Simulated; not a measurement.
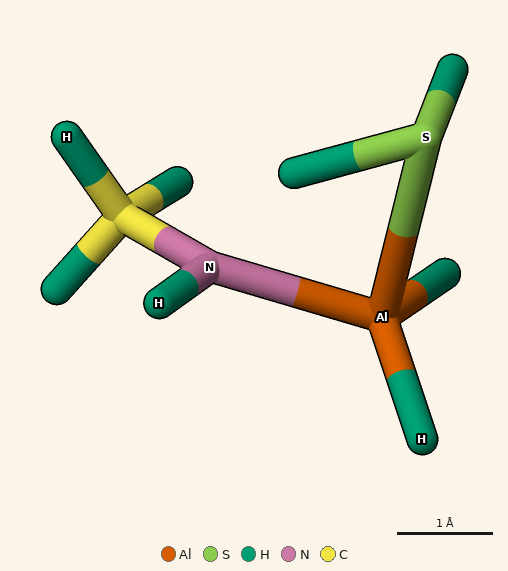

This is the input geometry for a constrained relaxation of CH8AlNS. Style: stick. Shown at a tilt.

The reaction that was planned forms Al1–N6, S2–H5 and breaks Al1–S2, H5–N6 (atoms numbered from 1 in input order).

All numbers below come from RKS PBE0-D4/def2-SVP.

Input
```yaml
crystal:
  periodic: [false, false, false]
  atoms:
    - {symbol: Al, position_ang: [-0.844100, -1.219400, 0.104500]}
    - {symbol: S, position_ang: [0.601700, -1.237900, 2.072100]}
    - {symbol: H, position_ang: [-0.042000, -2.106100, -0.883800]}
    - {symbol: H, position_ang: [-2.270400, -1.584700, 0.559400]}
    - {symbol: H, position_ang: [0.365800, -0.026000, 1.125600]}
    - {symbol: N, position_ang: [-0.408500, 0.614800, 0.008000]}
    - {symbol: C, position_ang: [0.352700, 1.354700, -0.999000]}
    - {symbol: H, position_ang: [1.580800, -1.676500, 1.281700]}
    - {symbol: H, position_ang: [-0.996600, 1.268700, 0.526000]}
    - {symbol: H, position_ang: [1.037800, 2.069200, -0.532000]}
    - {symbol: H, position_ang: [-0.309700, 1.899900, -1.675900]}
    - {symbol: H, position_ang: [0.932500, 0.643300, -1.586500]}
basis:
  gaussian: {orbitals: def2-SVP}
hamiltonian: {xc: pbe0, dispersion: d4}
relax: {f_tol: 0.04, max_steps: 150, escape_saddle: false, constraints: [{distance: [0, 5]}, {distance: [1, 4]}, {distance: [0, 1]}, {distance: [4, 5]}]}
```

Run as
```bash
dft run in.yaml --threads 4 --pin off --events-out ev --progress --plain --max-ram 9574MiB
```

Q: Where does the constrained relaxation end?

A: After 8 accepted moves (9 points after the start) the energy has fallen by 14.2 kJ/mol. Largest force component left free by the constraints: 0.71 eV/Å at the start, 0.016 eV/Å at the end. The line search rejected the trial step at point 3 of the run, counted from 0. H12 moves most after the best rigid fit: 0.42 Å. By element the largest moves are H 0.42 Å, S 0.17 Å, C 0.12 Å, N 0.10 Å, Al 0.06 Å. Among the contacts that change: Al1–H4 1.541 → 1.591 Å, Al1–H3 1.551 → 1.594 Å, S2–H8 1.333 → 1.352 Å, N6–C7 1.463 → 1.454 Å. Among the angles between lasting bonds that change: Al1–S2–H8 87.7° → 94.9°, Al1–N6–C7 130.3° → 123.9°, S2–Al1–H3 101.7° → 107.9°.

Final geometry:

```xyz
12

Al   -0.8919   -1.2032    0.0779
S     0.6765   -1.3143    1.9461
H    -0.2438   -1.9820   -1.1526
H    -2.3398   -1.4791    0.6778
H     0.3552    0.0337    1.2391
N    -0.4273    0.6263    0.1008
C     0.3827    1.2702   -0.9211
H     1.7632   -1.5308    1.1717
H    -1.1231    1.2690    0.4790
H     0.8723    2.1850   -0.5460
H    -0.2004    1.5433   -1.8187
H     1.1763    0.5818   -1.2540
```

After the run, drawn alike:

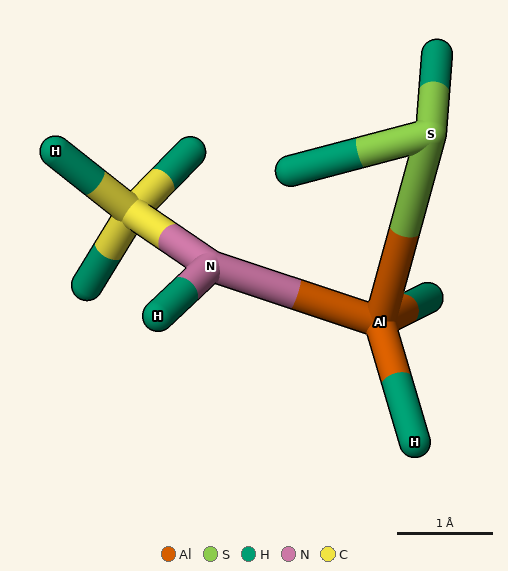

Time and hardware: the PBE0-D4/def2-SVP run behind this (12 atoms in its input) needed 18 s (wall time) on 4 threads of Arm Neoverse V1. The host was shared, and the program was a development build.
